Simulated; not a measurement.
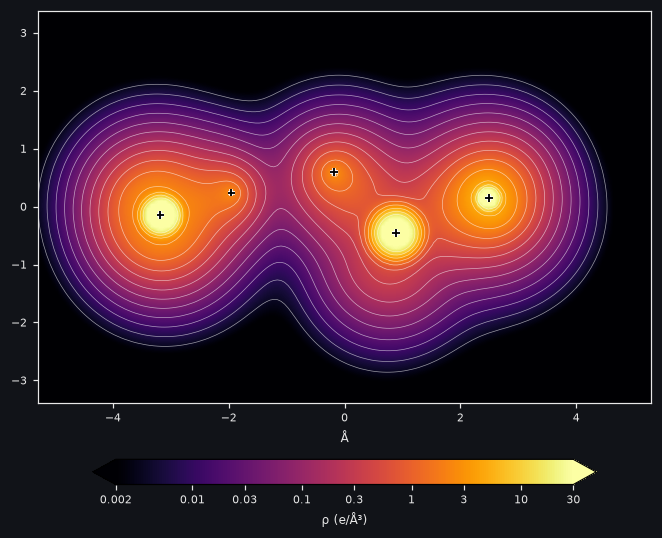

The electron density on a plane through atoms (crosses mark nuclei in the plane).

Method: RKS PBE0-D4/def2-TZVPP.

Candidates:
A. H5NSi···HCl
B. C3H9Al

Question: Which candidate gave the map?

Answer: Candidate A: H5NSi···HCl on the plane of atoms N5, Si1 and H7, which holds Si, Cl, N and H. H6···H7 (1.81 Å): the density falls to about 0.12 e/Å³ on the way. Si–N (1.71 Å): ρ is about 1.1 e/Å³ halfway.

Cost: of two timed runs behind this (PBE0-D4/def2-TZVPP; inputs of 9 to 13 atoms), the shorter took 2.8 s of wall time and the longer 2.9 s, on 2 to 4 threads of Arm Neoverse V1. The hosts were shared, and the program was a development build.
